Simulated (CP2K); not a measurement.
# CH4FGe (SMILES F[CH2][GeH2]) at MNDO

What is the energy difference between two shapes of CH4FGe at MNDO? 

Program for the calculation: CP2K 2026.2.

3 further runs of the same task are left out: 2 that didn't finish, 1 set aside as unsound or not needed.

## (1) Starting point

CH4FGe has 7 atoms, charge 0, and is taken as a doublet. SMILES: `F[CH2][GeH2]`. The shape comes from GFN2-xTB, which is rough for such elements, and wasn't checked as a minimum. This is one conformer, not always the lowest.

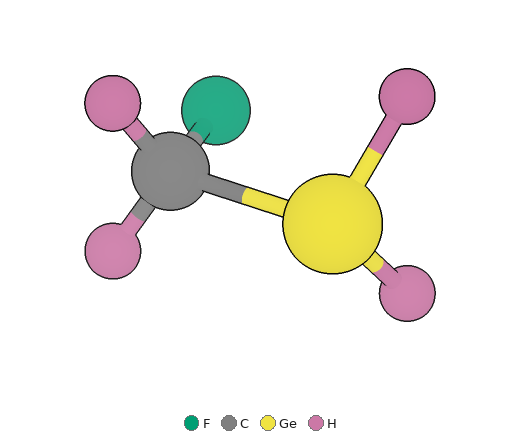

Viewed from a chosen angle; fluorine teal, carbon grey, germanium yellow, hydrogen pink.

## (2) A single-point energy at MNDO

Input file molecule.xyz:

```xyz
7

F     -0.811230     0.621290    -1.086880
C     -0.626870    -0.503360    -0.317000
Ge     0.946190     0.014080     0.874130
H     -0.412450    -1.332390    -0.991000
H     -1.552860    -0.684220     0.229190
H      0.469250     1.373780     1.460370
H      1.987960     0.510830    -0.168810
```

Input file job.inp:

```
&GLOBAL
  PROJECT_NAME job
  RUN_TYPE ENERGY
  PRINT_LEVEL MEDIUM
&END GLOBAL

&FORCE_EVAL
  METHOD QS
  &DFT
    CHARGE 0
    MULTIPLICITY 2
    LSD T
    ! Quickstep
    &QS
      METHOD MNDO
      EPS_DEFAULT 1.0E-10
      &SE
        &COULOMB
          CUTOFF [angstrom] 50
          RC_RANGE [angstrom] 0
        &END COULOMB
        &EXCHANGE
          CUTOFF [angstrom] 50
          RC_RANGE [angstrom] 0
        &END EXCHANGE
      &END SE
    &END QS
    ! isolated system
    &POISSON
      PERIODIC NONE
      POISSON_SOLVER ANALYTIC
    &END POISSON
    ! self-consistent field
    &SCF
      SCF_GUESS ATOMIC
      EPS_SCF 1.0E-07
      MAX_SCF 100
      ADDED_MOS 2
      &DIAGONALIZATION
        ALGORITHM STANDARD
      &END DIAGONALIZATION
      &MIXING
        METHOD DIRECT_P_MIXING
        ALPHA 0.4
      &END MIXING
    &END SCF
    &PRINT
      &MOMENTS
        PERIODIC F
        REFERENCE COM
        MAX_MOMENT 1
      &END MOMENTS
      &MO ON
        ENERGIES T
        OCCUPATION_NUMBERS T
        NDIGITS 6
        &EACH
          QS_SCF 0
        &END EACH
        ADD_LAST NUMERIC
      &END MO
      &HIRSHFELD OFF
      &END HIRSHFELD
    &END PRINT
  &END DFT
  ! atoms, cell and kinds
  &SUBSYS
    &CELL
      ABC [angstrom] 11.5 10.7 10.5
      PERIODIC NONE
    &END CELL
    &TOPOLOGY
      COORD_FILE_NAME molecule.xyz
      COORD_FILE_FORMAT XYZ
      &CENTER_COORDINATES
      &END CENTER_COORDINATES
    &END TOPOLOGY
  &END SUBSYS
&END FORCE_EVAL
```

The run is started by

```
$ OMP_NUM_THREADS=1 cp2k.psmp -i job.inp > job.out 2>&1
```

Output:

```text
CP2K| version string:                                       CP2K version 2026.2
[...]
 GLOBAL| Method name                                                        CP2K
[...]
 GLOBAL| Run type                                                         ENERGY
[...]
                             - Atoms:                                          7
[...]
                             - Spherical basis functions:                     16
[...]
 Number of electrons:                                                         10
[...]
     1 P_Mix/Diag. 0.40E+00    0.0     0.38326261       -23.4951439510 -2.35E+01
[...]
    20 DIIS/Diag.  0.70E-07    0.0     0.00000008       -27.2940170625 -2.77E-13
  *** SCF run converged in    20 steps ***
  Core-core repulsion energy [eV]:                            883.91845731346245
  Core Hamiltonian energy [eV]:                             -1196.62127419912190
  Two-electron integral energy [eV]:                         -860.01031677940841
  Electronic energy [eV]:                                   -1626.62643258882622
  Total energy [eV]:                                         -742.70797527536365
  Atomic reference energy [eV]:                               742.20658659273738
  Heat of formation [kcal/mol]:                               -11.56229861415565
[...]
 SE_DIPOLE| Moment [Debye]         -1.30584728       3.04383092      -2.83026802
 SE_DIPOLE| Derivative [a.u.]       0.00000000       0.00000000       0.00000000
 ENERGY| Total FORCE_EVAL ( QS ) energy [hartree]            -27.294017062510257
[...]
```

It took 0.28 s on 1 thread of Arm Neoverse V1, shared host.

## (3) The distorted shape, same level

Input file molecule.xyz:

```xyz
7

F     -0.786790     0.640252    -1.140395
C     -0.620548    -0.432629    -0.365173
Ge     0.971016     0.086540     0.852040
H     -0.324534    -1.329856    -0.904232
H     -1.577413    -0.623417     0.193403
H      0.462419     1.326570     1.391680
H      1.968684     0.487721    -0.174122
```

Input file run.inp:

```
&GLOBAL
  PROJECT_NAME run
  RUN_TYPE ENERGY
  PRINT_LEVEL MEDIUM
&END GLOBAL

&FORCE_EVAL
  METHOD QS
  &DFT
    MULTIPLICITY 2
    LSD T
    ! Quickstep
    &QS
      METHOD MNDO
      EPS_DEFAULT 1.0E-10
      &SE
        &COULOMB
          CUTOFF [angstrom] 50
          RC_RANGE [angstrom] 0
        &END COULOMB
        &EXCHANGE
          CUTOFF [angstrom] 50
          RC_RANGE [angstrom] 0
        &END EXCHANGE
      &END SE
    &END QS
    ! cluster boundary conditions
    &POISSON
      PERIODIC NONE
      POISSON_SOLVER ANALYTIC
    &END POISSON
    ! SCF settings
    &SCF
      SCF_GUESS ATOMIC
      EPS_SCF 1.0E-07
      MAX_SCF 100
      ADDED_MOS 2
      &DIAGONALIZATION
        ALGORITHM STANDARD
      &END DIAGONALIZATION
      &MIXING
        METHOD DIRECT_P_MIXING
        ALPHA 0.4
      &END MIXING
    &END SCF
    &PRINT
      &MOMENTS
        PERIODIC F
        REFERENCE COM
        MAX_MOMENT 1
      &END MOMENTS
      &MO ON
        ENERGIES T
        OCCUPATION_NUMBERS T
        NDIGITS 6
        &EACH
          QS_SCF 0
        &END EACH
        ADD_LAST NUMERIC
      &END MO
      &HIRSHFELD OFF
      &END HIRSHFELD
    &END PRINT
  &END DFT
  &SUBSYS
    ! box in angstrom
    &CELL
      ABC 11.5 10.7 10.5
      PERIODIC NONE
    &END CELL
    &TOPOLOGY
      COORD_FILE_NAME molecule.xyz
      COORD_FILE_FORMAT XYZ
      &CENTER_COORDINATES
      &END CENTER_COORDINATES
    &END TOPOLOGY
  &END SUBSYS
&END FORCE_EVAL
```

The run is started by

```
$ OMP_NUM_THREADS=1 cp2k.psmp -i run.inp > run.out 2>&1
```

Output:

```text
CP2K| version string:                                       CP2K version 2026.2
[...]
 GLOBAL| Method name                                                        CP2K
[...]
 GLOBAL| Run type                                                         ENERGY
[...]
                             - Atoms:                                          7
[...]
                             - Spherical basis functions:                     16
[...]
 Number of electrons:                                                         10
[...]
     1 P_Mix/Diag. 0.40E+00    0.0     0.38482622       -23.4362807667 -2.34E+01
[...]
    22 DIIS/Diag.  0.56E-07    0.0     0.00000007       -27.2960314716 -7.82E-14
  *** SCF run converged in    22 steps ***
  Core-core repulsion energy [eV]:                            891.59672819131720
  Core Hamiltonian energy [eV]:                             -1195.27109063216676
  Two-electron integral energy [eV]:                         -878.17685538772344
  Electronic energy [eV]:                                   -1634.35951832602836
  Total energy [eV]:                                         -742.76279013471128
  Atomic reference energy [eV]:                               742.20658659273738
  Heat of formation [kcal/mol]:                               -12.82635940019219
[...]
 SE_DIPOLE| Moment [Debye]         -1.47480079       2.61849846      -2.83976990
 SE_DIPOLE| Derivative [a.u.]       0.00000000       0.00000000       0.00000000
 ENERGY| Total FORCE_EVAL ( QS ) energy [hartree]            -27.296031471613322
[...]
```

Wall time 0.28 s (1 thread of Arm Neoverse V1, shared host).

## (4) Outcome

At MNDO:

| quantity | value |
| --- | --- |
| first shape: total energy | -27.29402 Eh |
| first shape: dipole moment | 4.36 D |
| first shape: HOMO energy (highest over α and β) | -9.03 eV |
| first shape: LUMO energy (lowest over α and β) | -0.44 eV |
| first shape: heat of formation | -11.6 kcal/mol |
| distorted shape: total energy | -27.29603 Eh |
| distorted shape: dipole moment | 4.13 D |
| distorted shape: HOMO energy (highest over α and β) | -8.97 eV |
| distorted shape: LUMO energy (lowest over α and β) | -0.32 eV |
| distorted shape: heat of formation | -12.8 kcal/mol |
| energy change with the atoms displaced | -0.055 eV |

**Reading.** With the atoms displaced the energy falls by 0.05 eV (1.3 kcal/mol). The first shape isn't relaxed at this level, so the change isn't measured from a minimum.
